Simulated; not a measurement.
**Na on Pd(111): change of the work function**

How does one ordered layer of Na (fcc site) change the work function of Pd(111), and what dipole does each adsorbate carry?

Program: an electronic-structure code. Level of theory: plane-wave DFT, PBE, built-in PAW. Results are calculated unless marked as measured.

**1. Set-up**

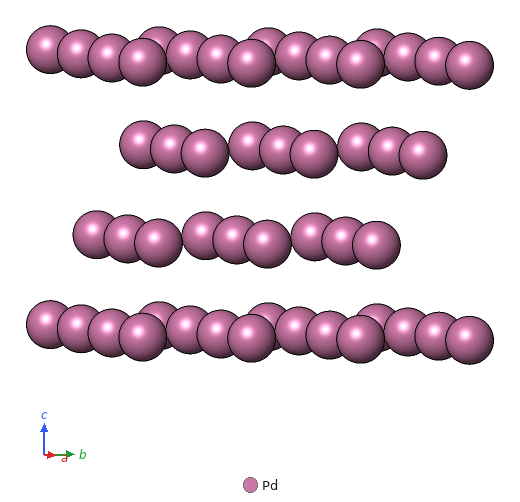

The starting structure, seen from the side, with the c axis up (palladium pink). 3×3×1 cells are drawn. Some periodic images of atoms are drawn too.

The cell holds 4 atoms: 4 Pd. Its edges and angles: a = 2.751 Å, b = 2.751 Å, c = 24.738 Å, α = 90.0°, β = 90.0°, γ = 60.0°. Vacuum lies along c.

**2. The clean slab**

The bare slab comes first, as the zero from which every change is counted. The two lowest layers are held at bulk places and the upper ones relax. The dipole correction removes the false field that a one-sided slab makes across the periodic vacuum, so each face gets a flat vacuum level of its own.

input.yaml

```yaml
crystal:
  lattice:
    - [2.7506453788, 0.0, 0.0]
    - [1.3753226894, 2.3821287749, 0.0]
    - [0.0, 0.0, 24.7376776414]
  atoms:
    - { symbol: Pd, position: [0.0, 0.0, 0.3638174986] }
    - { symbol: Pd, position: [0.3333333333, 0.3333333333, 0.4546058329] }
    - { symbol: Pd, position: [0.6666666667, 0.6666666667, 0.5453941671] }
    - { symbol: Pd, position: [0.0, 0.0, 0.6361825014] }
kpoints:
  mp_grid: { grid: [12, 12, 1] }
hamiltonian:
  xc: pbe
scf:
  occupations: { method: fermi_dirac, width: 0.1 }
  convergence: { dr2_threshold: 1.0e-08 }
efield:
  axis: 3
  dipole_correction: true
  ramp_position: 0.97
  ramp_width: 0.06
relax:
  f_tol: 0.02
  max_steps: 60
  constraints: [{ sites: [0, 1] }]
output:
  write_potential: true
  write_density: true
  volumetric_format: npy
```

The run is started by

```
$ dft run input.yaml --threads 4 --pin off --max-ram 6144MiB --backend cpu --events-out ev --progress --plain --runs-dir out
```

Numbers of over 12 decimals in the logs are rounded to 6 here.

The log of the run:

```text
Engine: dft, aarch64-unknown-linux-gnu
Pseudopotentials: kind: paw
Pseudopotential: Pd, paw, valence charge 18, recommended cutoff 420 eV (normal), Pd.paw
Functional definition: PBE
  parameter kappa = 0.804
  parameter beta = 0.066725
  exchange = pbe_x(kappa = kappa, mu = beta*pi^2/3)
  correlation = pbe_c(beta = beta)
Crystal: 4 atoms, lattice volume = 162.091 Å³
Basis set: ecut = 420 eV, 3173 PW (Γ), exchange–correlation on 40×40×360 points (8 copies of the dense FFT grid, shifted against one another)
Bands: 44, of which v1, the nominal top of the filled ones, is band 36 counted from 1 (35 counted from 0)
Symmetry: 6 space group operations
k-points: 19 of 144 (time reversal used)
Non-local potential: Pd, projectors of the file, l = 0: 2, l = 1: 2, l = 2: 2, l = 3: 1
PAW form: soft (Blöchl's): semilocal exchange-correlation on the pseudo side does not see the compensation charge
PAW one-centre angular grid: Pd, 590 points (default); XC on 64 Gauss nodes
Initial density: superposition of atomic densities (neutral atoms: chi_scale 0, normalization atom), corrected by the library's trained network
Initial wavefunctions: pseudopotential atomic-orbital guess
Functional: x = pbe(κ = 0.804, μ = 0.219515), c = pbe(β = 0.066725)
SCF iter   1: F=—  HF=-27890.455168 eV  |F-HF|=—  |Δ(HF+E_count)|=         —  Δρ=1.07e-2  dr2=1.28e0  ethr=1.77e-3  p=0.000 e·Å  D=6.33e-14 V/Å  ΔV_dip=-0.00 eV  dr2_dipole=3.98e-8  V_vac-E_F(+/−)=4.91/4.91 eV  ⟨swp⟩=8.8  Hψ=3801  notcnv=0  defer=5
efield: sawtooth ramp at fractional position 0.9700 (set: `efield.ramp_position`, or a place that a band, a saddle search or an elastic batch's reference lends), width 0.0600; the density the first Hamiltonian is built on has a dipole p = 0.000 e·Å; the dipole correction subtracts the counter field D = 6.33e-14 V/Å, which shifts the + side's vacuum level by -0.00 eV against the − side's; the planar-averaged density in the ramp window peaks in size at 1.0e-5 e/Å³
preconditioner: auto → LDOS  [metal: Δε(μ)=0.013 eV  Ē_g=7.392 eV  σ=0.100 eV  W_gap=0.03  n_scr=18 (ndim 8)  ℏωp=18.4 eV  f_vac=0.591  D(μ)=8.60/eV (n_scr^D=102)  β→1.0]
SCF iter   2: F=—  HF=-27890.433596 eV  |F-HF|=—  |Δ(HF+E_count)|=   2.16e-2  Δρ=7.31e-3  dr2=1.75e-1  ethr=1.77e-3  p=0.000 e·Å  D=1.46e-6 V/Å  ΔV_dip=-0.00 eV  dr2_dipole=8.34e-8  V_vac-E_F(+/−)=5.24/5.24 eV  ⟨swp⟩=2.3  Hψ=1056  notcnv=0  defer=19
SCF iter   3: F=—  HF=-27890.425873 eV  |F-HF|=—  |Δ(HF+E_count)|=   7.72e-3  Δρ=2.98e-3  dr2=1.13e-1  ethr=2.44e-4  p=-0.000 e·Å  D=-3.12e-6 V/Å  ΔV_dip=0.00 eV  dr2_dipole=6.87e-8  V_vac-E_F(+/−)=5.17/5.17 eV  ⟨swp⟩=2.2  Hψ=1106  notcnv=0  defer=23
SCF iter   4: F=—  HF=-27890.422750 eV  |F-HF|=—  |Δ(HF+E_count)|=   3.12e-3  Δρ=6.69e-4  dr2=1.33e-3  ethr=1.57e-4  p=-0.000 e·Å  D=-9.11e-6 V/Å  ΔV_dip=0.00 eV  dr2_dipole=1.17e-8  V_vac-E_F(+/−)=5.25/5.25 eV  ⟨swp⟩=1.6  Hψ=832  notcnv=0  defer=23
SCF iter   5: F=—  HF=-27890.423193 eV  |F-HF|=—  |Δ(HF+E_count)|=   4.43e-4  Δρ=1.74e-4  dr2=5.12e-5  ethr=1.85e-6  p=-0.000 e·Å  D=-1.21e-6 V/Å  ΔV_dip=0.00 eV  dr2_dipole=2.43e-10  V_vac-E_F(+/−)=5.25/5.25 eV  ⟨swp⟩=2.1  Hψ=1258  notcnv=0  defer=23
SCF iter   6: F=—  HF=-27890.423233 eV  |F-HF|=—  |Δ(HF+E_count)|=   3.95e-5  Δρ=4.92e-5  dr2=8.06e-6  ethr=7.11e-8  p=-0.000 e·Å  D=-9.74e-7 V/Å  ΔV_dip=0.00 eV  dr2_dipole=6.60e-11  V_vac-E_F(+/−)=5.24/5.24 eV  ⟨swp⟩=2.5  Hψ=1397  notcnv=0  defer=23
SCF iter   7: F=—  HF=-27890.423234 eV  |F-HF|=—  |Δ(HF+E_count)|=   1.15e-6  Δρ=1.81e-5  dr2=4.03e-7  ethr=1.12e-8  p=-0.000 e·Å  D=-6.48e-7 V/Å  ΔV_dip=0.00 eV  dr2_dipole=1.00e-11  V_vac-E_F(+/−)=5.24/5.24 eV  ⟨swp⟩=3.2  Hψ=1510  notcnv=0  defer=20
SCF iter   8: F=—  HF=-27890.423235 eV  |F-HF|=—  |Δ(HF+E_count)|=   1.67e-6  Δρ=6.07e-6  dr2=5.44e-8  ethr=5.59e-10  p=-0.000 e·Å  D=-2.98e-7 V/Å  ΔV_dip=0.00 eV  dr2_dipole=2.98e-13  V_vac-E_F(+/−)=5.24/5.24 eV  ⟨swp⟩=2.6  Hψ=1458  notcnv=0  defer=20
SCF iter   9: F=-27890.423236 eV  HF=-27890.423236 eV  |F-HF|=1.10e-8  |Δ(HF+E_count)|=   2.61e-7  Δρ=1.39e-6  dr2=5.24e-9  ethr=1.39e-11  p=-0.000 e·Å  D=-1.17e-7 V/Å  ΔV_dip=0.00 eV  dr2_dipole=1.01e-13  V_vac-E_F(+/−)=5.24/5.24 eV  ⟨swp⟩=9.9  Hψ=5869  notcnv=0
SCF 1 converged in 9 iterations: F = -27890.423236 eV  dr2 = 5.24e-9
  greatest PAW one-centre occupation: 0.999 electrons in one spin orbital (limit 2), on the Pd atom at site 3 (counted from 0), in its partial waves of l = 0
relax step   1: F+E_penalty+E_count = -27890.42323570 eV  Δ(F+E_penalty+E_count) = +0.000e0 eV  max|allowed force component| = 3.166e-1 eV/Å  Δτ_max = 0.0000 Å  (9 SCF iters, accepted)
Initial density: handed on by an earlier stage of this run
Initial wavefunctions: those handed on with the density
iter 1 solved again at ethr=2.12e-4 eV; its pass at ethr=3.10e-3 eV (dr2=1.53e-1 eV) is discarded
SCF iter   1: F=—  HF=-27890.473008 eV  |F-HF|=—  |Δ(HF+E_count)|=         —  Δρ=1.03e-2  dr2=1.69e-1  ethr=2.12e-4  p=-0.000 e·Å  D=-1.13e-6 V/Å  ΔV_dip=0.00 eV  dr2_dipole=2.24e-3  V_vac-E_F(+/−)=5.27/5.27 eV  ⟨swp⟩=1.9  Hψ=3276  notcnv=0  defer=23
efield: sawtooth ramp at fractional position 0.9700 (set: `efield.ramp_position`, or a place that a band, a saddle search or an elastic batch's reference lends), width 0.0600; the density the first Hamiltonian is built on has a dipole p = -0.000 e·Å; the dipole correction subtracts the counter field D = -1.13e-6 V/Å, which shifts the + side's vacuum level by +0.00 eV against the − side's; the planar-averaged density in the ramp window peaks in size at 5.9e-6 e/Å³
preconditioner: auto → LDOS  [metal: Δε(μ)=0.027 eV  Ē_g=7.480 eV  σ=0.100 eV  W_gap=0.07  n_scr=18 (ndim 8)  ℏωp=18.4 eV  f_vac=0.586  D(μ)=8.63/eV (n_scr^D=102)  β→1.0]
SCF iter   2: F=—  HF=-27890.485252 eV  |F-HF|=—  |Δ(HF+E_count)|=   1.22e-2  Δρ=8.04e-3  dr2=2.31e-1  ethr=2.12e-4  p=0.009 e·Å  D=1.02e-2 V/Å  ΔV_dip=-0.25 eV  dr2_dipole=2.06e-2  V_vac-E_F(+/−)=5.00/5.25 eV  ⟨swp⟩=3.1  Hψ=1628  notcnv=0  defer=23
SCF iter   3: F=—  HF=-27890.436922 eV  |F-HF|=—  |Δ(HF+E_count)|=   4.83e-2  Δρ=1.43e-3  dr2=7.38e-3  ethr=2.12e-4  p=-0.000 e·Å  D=-2.15e-5 V/Å  ΔV_dip=0.00 eV  dr2_dipole=1.42e-3  V_vac-E_F(+/−)=5.26/5.25 eV  ⟨swp⟩=2.2  Hψ=1432  notcnv=0  defer=23
SCF iter   4: F=—  HF=-27890.436362 eV  |F-HF|=—  |Δ(HF+E_count)|=   5.60e-4  Δρ=7.26e-4  dr2=1.35e-3  ethr=1.03e-5  p=-0.000 e·Å  D=-2.56e-4 V/Å  ΔV_dip=0.01 eV  dr2_dipole=1.69e-4  V_vac-E_F(+/−)=5.26/5.25 eV  ⟨swp⟩=2.6  Hψ=1517  notcnv=0  defer=23
[...]
SCF iter   9: F=—  HF=-27890.436094 eV  |F-HF|=—  |Δ(HF+E_count)|=   1.66e-6  Δρ=6.83e-6  dr2=2.04e-7  ethr=3.69e-9  p=-0.001 e·Å  D=-1.18e-3 V/Å  ΔV_dip=0.03 eV  dr2_dipole=1.91e-9  V_vac-E_F(+/−)=5.28/5.25 eV  ⟨swp⟩=1.6  Hψ=936  notcnv=0  defer=23
SCF iter  10: F=—  HF=-27890.436094 eV  |F-HF|=—  |Δ(HF+E_count)|=   1.41e-7  Δρ=2.36e-6  dr2=2.45e-8  ethr=2.83e-10  p=-0.001 e·Å  D=-1.18e-3 V/Å  ΔV_dip=0.03 eV  dr2_dipole=5.00e-10  V_vac-E_F(+/−)=5.28/5.25 eV  ⟨swp⟩=1.9  Hψ=1008  notcnv=0  defer=23
SCF iter  11: F=-27890.436094 eV  HF=-27890.436094 eV  |F-HF|=3.60e-9  |Δ(HF+E_count)|=   2.10e-8  Δρ=9.21e-7  dr2=4.42e-9  ethr=1.39e-11  p=-0.001 e·Å  D=-1.17e-3 V/Å  ΔV_dip=0.03 eV  dr2_dipole=6.45e-12  V_vac-E_F(+/−)=5.28/5.25 eV  ⟨swp⟩=9.1  Hψ=5455  notcnv=0
SCF 2 converged in 11 iterations: F = -27890.436094 eV  dr2 = 4.42e-9
  greatest PAW one-centre occupation: 0.999 electrons in one spin orbital (limit 2), on the Pd atom at site 0 (counted from 0), in its partial waves of l = 0
relax step   2: F+E_penalty+E_count = -27890.43609399 eV  Δ(F+E_penalty+E_count) = -1.286e-2 eV  max|allowed force component| = 1.195e-1 eV/Å  Δτ_max = 0.1491 Å  (11 SCF iters, accepted)
SCF iter   1: F=—  HF=-27890.441862 eV  |F-HF|=—  |Δ(HF+E_count)|=         —  Δρ=3.46e-3  dr2=5.32e-2  ethr=1.86e-4  p=-0.001 e·Å  D=-1.17e-3 V/Å  ΔV_dip=0.03 eV  dr2_dipole=1.25e-2  V_vac-E_F(+/−)=5.27/5.24 eV  ⟨swp⟩=3.7  Hψ=1882  notcnv=0  defer=23
efield: sawtooth ramp at fractional position 0.9700 (set: `efield.ramp_position`, or a place that a band, a saddle search or an elastic batch's reference lends), width 0.0600; the density the first Hamiltonian is built on has a dipole p = -0.001 e·Å; the dipole correction subtracts the counter field D = -1.17e-3 V/Å, which shifts the + side's vacuum level by +0.03 eV against the − side's; the planar-averaged density in the ramp window peaks in size at 4.1e-6 e/Å³
preconditioner: auto → LDOS  [metal: Δε(μ)=0.005 eV  Ē_g=7.445 eV  σ=0.100 eV  W_gap=0.01  n_scr=18 (ndim 8)  ℏωp=18.4 eV  f_vac=0.586  D(μ)=8.75/eV (n_scr^D=102)  β→1.0]
SCF iter   2: F=—  HF=-27890.442574 eV  |F-HF|=—  |Δ(HF+E_count)|=   7.12e-4  Δρ=2.46e-3  dr2=2.49e-2  ethr=7.39e-5  p=-0.004 e·Å  D=-4.16e-3 V/Å  ΔV_dip=0.10 eV  dr2_dipole=3.71e-3  V_vac-E_F(+/−)=5.35/5.25 eV  ⟨swp⟩=2.0  Hψ=1476  notcnv=0  defer=23
SCF iter   3: F=—  HF=-27890.438246 eV  |F-HF|=—  |Δ(HF+E_count)|=   4.33e-3  Δρ=5.40e-4  dr2=2.62e-3  ethr=3.45e-5  p=-0.001 e·Å  D=-7.90e-4 V/Å  ΔV_dip=0.02 eV  dr2_dipole=6.99e-4  V_vac-E_F(+/−)=5.27/5.25 eV  ⟨swp⟩=2.0  Hψ=1237  notcnv=0  defer=23
SCF iter   4: F=—  HF=-27890.438154 eV  |F-HF|=—  |Δ(HF+E_count)|=   9.19e-5  Δρ=2.67e-4  dr2=2.39e-4  ethr=3.64e-6  p=-0.001 e·Å  D=-8.37e-4 V/Å  ΔV_dip=0.02 eV  dr2_dipole=2.30e-5  V_vac-E_F(+/−)=5.27/5.25 eV  ⟨swp⟩=2.1  Hψ=1201  notcnv=0  defer=23
SCF iter   5: F=—  HF=-27890.438115 eV  |F-HF|=—  |Δ(HF+E_count)|=   3.93e-5  Δρ=6.91e-5  dr2=2.80e-5  ethr=3.32e-7  p=-0.001 e·Å  D=-7.61e-4 V/Å  ΔV_dip=0.02 eV  dr2_dipole=4.25e-6  V_vac-E_F(+/−)=5.27/5.25 eV  ⟨swp⟩=2.0  Hψ=1164  notcnv=0  defer=23
SCF iter   6: F=—  HF=-27890.438114 eV  |F-HF|=—  |Δ(HF+E_count)|=   9.50e-7  Δρ=3.89e-5  dr2=5.54e-6  ethr=3.89e-8  p=-0.001 e·Å  D=-7.43e-4 V/Å  ΔV_dip=0.02 eV  dr2_dipole=8.65e-8  V_vac-E_F(+/−)=5.27/5.25 eV  ⟨swp⟩=2.1  Hψ=1071  notcnv=0  defer=23
SCF iter   7: F=—  HF=-27890.438111 eV  |F-HF|=—  |Δ(HF+E_count)|=   3.36e-6  Δρ=2.05e-5  dr2=2.14e-6  ethr=7.70e-9  p=-0.001 e·Å  D=-7.64e-4 V/Å  ΔV_dip=0.02 eV  dr2_dipole=1.72e-12  V_vac-E_F(+/−)=5.27/5.25 eV  ⟨swp⟩=1.5  Hψ=905  notcnv=0  defer=23
SCF iter   8: F=—  HF=-27890.438111 eV  |F-HF|=—  |Δ(HF+E_count)|=   1.22e-7  Δρ=8.82e-6  dr2=3.83e-7  ethr=2.97e-9  p=-0.001 e·Å  D=-7.82e-4 V/Å  ΔV_dip=0.02 eV  dr2_dipole=8.94e-11  V_vac-E_F(+/−)=5.27/5.25 eV  ⟨swp⟩=1.6  Hψ=876  notcnv=0  defer=23
SCF iter   9: F=—  HF=-27890.438111 eV  |F-HF|=—  |Δ(HF+E_count)|=   1.20e-7  Δρ=2.88e-6  dr2=3.25e-8  ethr=5.32e-10  p=-0.001 e·Å  D=-7.82e-4 V/Å  ΔV_dip=0.02 eV  dr2_dipole=1.32e-10  V_vac-E_F(+/−)=5.27/5.25 eV  ⟨swp⟩=1.4  Hψ=891  notcnv=0  defer=23
SCF iter  10: F=-27890.438111 eV  HF=-27890.438111 eV  |F-HF|=9.09e-9  |Δ(HF+E_count)|=   6.31e-8  Δρ=1.12e-6  dr2=4.80e-9  ethr=1.39e-11  p=-0.001 e·Å  D=-7.77e-4 V/Å  ΔV_dip=0.02 eV  dr2_dipole=2.32e-11  V_vac-E_F(+/−)=5.27/5.25 eV  ⟨swp⟩=9.2  Hψ=5451  notcnv=0
SCF 3 converged in 10 iterations: F = -27890.438111 eV  dr2 = 4.80e-9
relax step   3: F+E_penalty+E_count = -27890.43811104 eV  Δ(F+E_penalty+E_count) = -2.017e-3 eV  max|allowed force component| = 1.002e-2 eV/Å  Δτ_max = 0.0431 Å  (10 SCF iters, accepted)
NSCF: frozen V_eff on 19 k-points
the band table was solved once a step of the walk had ended and its energy, with any forces and stress, was formed, with the checks that follow a solve (4651 applications of the Hamiltonian). They found nothing against the state; the energy, forces and stress were not computed again (output.eigenvalues in the input reference)
WARN: The input density's exchange-correlation potential varies sharply where the density is thin. Do not read a vacuum level from v_tot or v_xc, or from such a field of the output density. On a cell that repeats whose density bears no net charge and no dipole along the vacuum's axis use v_es (v_loc + v_h of the components); under efield.dipole_correction with no amplitude use v_es + v_field, which holds any external [...]
SCF converged after 10 iterations
Free energy (F): -27890.438111 eV
Harris-Foulkes:  -27890.438111 eV  (|F-HF|=9.09e-9)
Internal energy: -27890.160758 eV  (E = F + TS)
E sigma→0 (E₀):  -27890.299434 eV
Entropy (-TS):   -0.277353 eV (-69.338 meV/atom)
Fermi energy:    3.865219 eV
Dipole field:    D = -0.000784 V/Å  (p = -0.000703 e·Å, saw-weighted, corrected)
Work function:   Φ+ = 5.2682 eV   Φ− = 5.2488 eV
Levels:          The Fermi level and band energies are counted from a zero that moves with the ramp; work functions are not
--- Per-component energies (eV) ---
  E_band       = -1676.700701
  E_kinetic    = 2053.458324
  E_local      = -127765.328557  (includes V_loc(G=0)·N_el)
  E_nonlocal   = 869.748791
  E_hartree    = 62664.014762
  E_xc         = -672.789627
  E_vxc        = -843.766960  (∫ρ·V_xc dr)
  E_paw        = -15001.631602  (= ΣΔE_a)
  E_vpaw       = -1318.850886  (= ΣTr[D̂ρ^β])
  E_aug_tail   = 0.000881  (compensation charges beyond the density's cutoff)
  E_efield     = 0.000000  (sawtooth field / dipole correction)
  E_vefield    = 0.002175  (∫n·V_field dr)
  E_ewald      = 49962.366270
  E_smearing   = -0.277353  (= −TS)
  E_closure    = -0.000000  (closes the sum)
  Σ components = -27890.438111   (vs F -27890.438111, Δ=0.00e0)
--- Forces (eV/Å), atoms counted from 1 ---
  atom   1  Pd     0.00000000    -0.00000000    -0.31322260
  atom   2  Pd    -0.00000000    -0.00000000     0.30972277
  atom   3  Pd     0.00000000     0.00000000    -0.00649868
  atom   4  Pd     0.00000000     0.00000000     0.01001665
  max |Σ_I F_I| component: 1.81e-5 eV/Å
--- Band table (eV; the first three rows and the last of 19) ---
  k-point 0: bands = [... 32 lower, 2.6989, 2.9476, 2.9476, 3.4679, 3.4679, 3.7710, 3.7710, 4.2819, ... 4 higher]
  k-point 1: bands = [... 32 lower, 2.6192, 2.9508, 2.9602, 3.1225, 3.4642, 3.5262, 3.7785, 4.8762, ... 4 higher]
  k-point 2: bands = [... 32 lower, 2.5130, 2.5291, 2.9094, 2.9320, 3.4494, 3.7948, 4.0102, 5.8227, ... 4 higher]
  k-point 18: bands = [... 32 lower, 3.3435, 3.5770, 3.6104, 3.6222, 10.1875, 10.3728, 10.3815, 11.0947, ... 4 higher]
--- Relaxed structure (3 steps of the walk, 3 accepted, 0 SCFs on fresh bases) ---
  F+E_penalty+E_count = -27890.43811104 eV   max|allowed force component| = 1.002e-2 eV/Å
  atoms:
    - { symbol: Pd, position: [0.0, 0.0, 0.3638174986] }
    - { symbol: Pd, position: [0.333333, 0.333333, 0.454606] }
    - { symbol: Pd, position: [0.666667, 0.666667, 0.547339] }
    - { symbol: Pd, position: [0, 0, 0.640465] }
```

The job ended after 12 s (4 threads of Arm Neoverse V1, shared host; peak memory 0.5 GiB).

The steps of the relaxation:

| step | energy less that of the first step (eV) | largest force component (eV/Å) |
| --- | --- | --- |
| 1 | 0.0000 | 0.3166 |
| 2 | -0.0129 | 0.1195 |
| 3 | -0.0149 | 0.0100 |

Forces are held to the 6 operations that the run works with; a distortion that breaks them can't arise in this run.

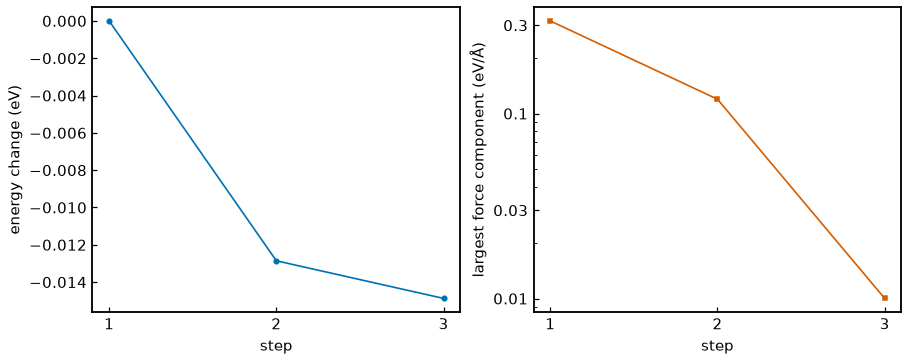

Energy and largest force along the relaxation.

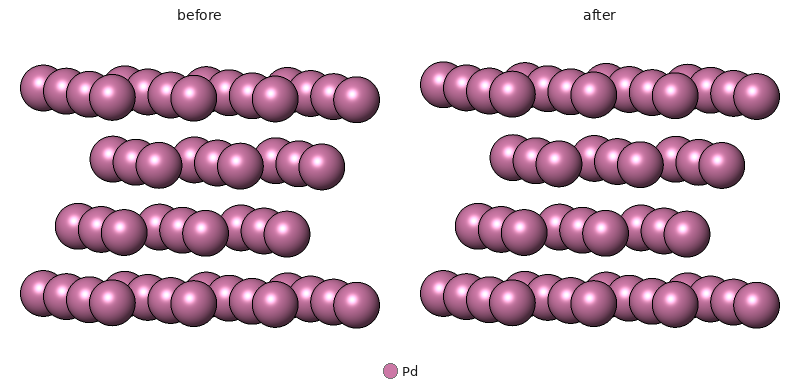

Before and after, at one scale.

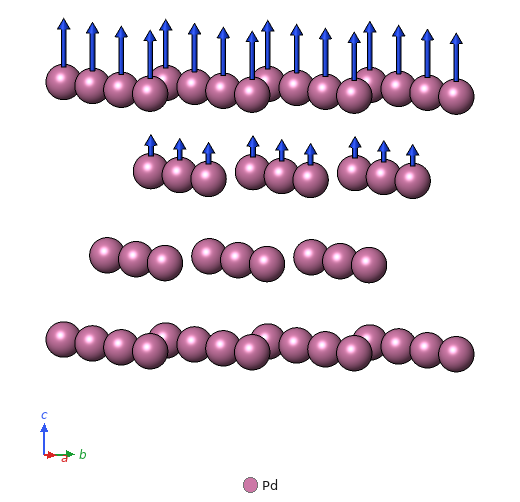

Displacements in the relaxation, exaggerated; the longest in the cell stands for 0.11 Å. 3×3×1 cells are drawn. Some periodic images of atoms are drawn too.

The atoms that moved most (Å):

| atom | dx | dy | dz | length |
| --- | --- | --- | --- | --- |
| Pd4 | 0.000 | 0.000 | 0.106 | 0.106 |
| Pd3 | 0.000 | 0.000 | 0.048 | 0.048 |

Final coordinates:

```xyz
4
Lattice="2.7506 0.0000 0.0000 1.3753 2.3821 0.0000 0.0000 0.0000 24.7377" Properties=species:S:1:pos:R:3
Pd    0.0000    0.0000    9.0000
Pd    1.3753    0.7940   11.2459
Pd    2.7506    1.5881   13.5399
Pd    0.0000    0.0000   15.8436
```

Numbers from this step:

| Property | Result |
| --- | --- |
| energy at zero smearing | -27890.2994 eV |
| work function, upper face | 5.268 eV |
| dipole along the normal | -7.03e-4 e·Å |

Running mean over 2.246 Å of the planar mean; the ramp of the sawtooth is left out. Electron's electrostatic potential energy less the Fermi level against z:

| z (Å) | electron's electrostatic potential energy less the Fermi level (eV) |
| --- | --- |
| 4 | 5.25 |
| 5 | 5.25 |
| 6 | 5.19 |
| 7 | 4.40 |
| 8 | -3.11 |
| 9 | -8.25 |
| 10 | -8.48 |
| 11 | -8.56 |
| 12 | -8.24 |
| 13 | -8.35 |
| 14 | -8.28 |
| 15 | -7.94 |
| 16 | -8.01 |
| 17 | -1.45 |
| 18 | 4.73 |
| 19 | 5.23 |
| 20 | 5.27 |
| 21 | 5.27 |

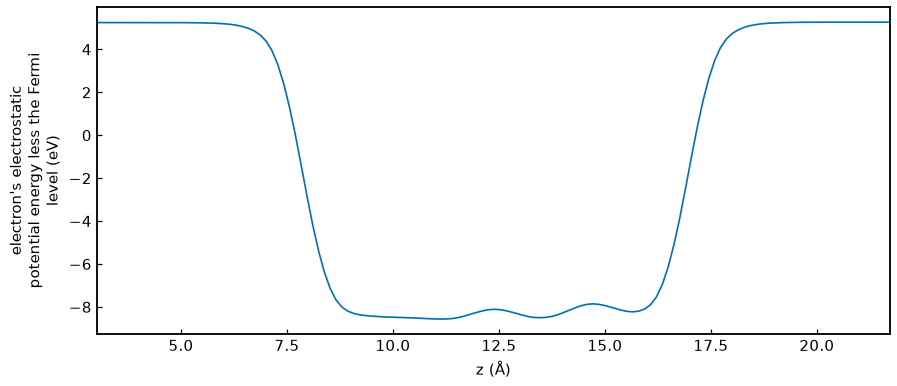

Electron's electrostatic potential energy less the Fermi level against z.

The relaxation took 3 steps and lowered the energy by 0.015 eV; the largest force on the free atoms ends at 0.010 eV/Å.

The work function of the upper face is 5.27 eV.

[end of part 1 of 3]

[Logs are printed without paths, hosts, clocks, repeated set-up lines and the standing remarks that a program may print on its own settings, such as how far it seeks lower states.]

[Hosts, paths, dates, database ids (printed as entryN), source tags and the programs' standing remarks are cut or masked in the printed files.]

[Maps of the electrostatic potential energy from the program leave out the sawtooth potential of an applied field or a dipole correction, so their vacuum need not be flat; planar profiles and work functions include it.]
